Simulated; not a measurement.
# The band structure of 1T-CdCl₂ monolayer

1T-CdCl₂ monolayer; a = 3.849 Å in the plane. These bands were taken from a PBE calculation by the program (a plane-wave cutoff of 420 eV and 12 × 12 × 1 k-points). Zero is the top of the valence band.

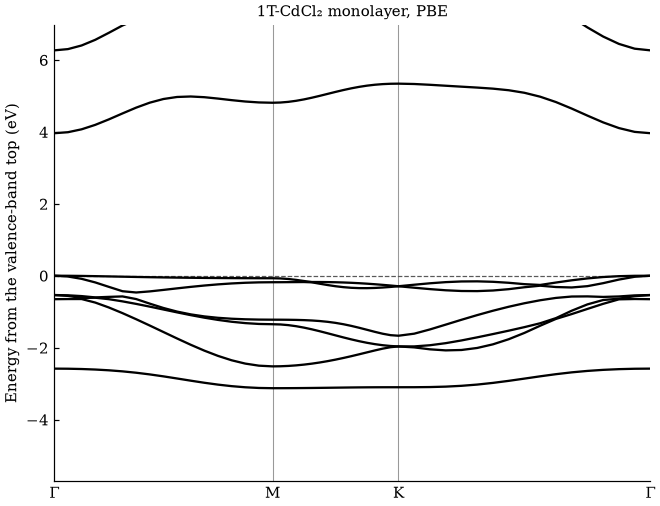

Both band edges lie at Γ on this path. The smallest gap on the path, 3.96 eV, is a vertical one to within 0.01 eV. The uppermost set of filled bands, six in number, spans 3.1 eV on these lines. PBE as a rule gives too small a gap, so the measured one is probably larger. Spin–orbit coupling isn't included.

The run (SCF, bands and DOS, PBE-D3(BJ), CdCl2, 3 atoms, k-mesh 12×12×1, cutoff 420 eV) took 19 s on 2 threads of Arm Neoverse N1, shared host.
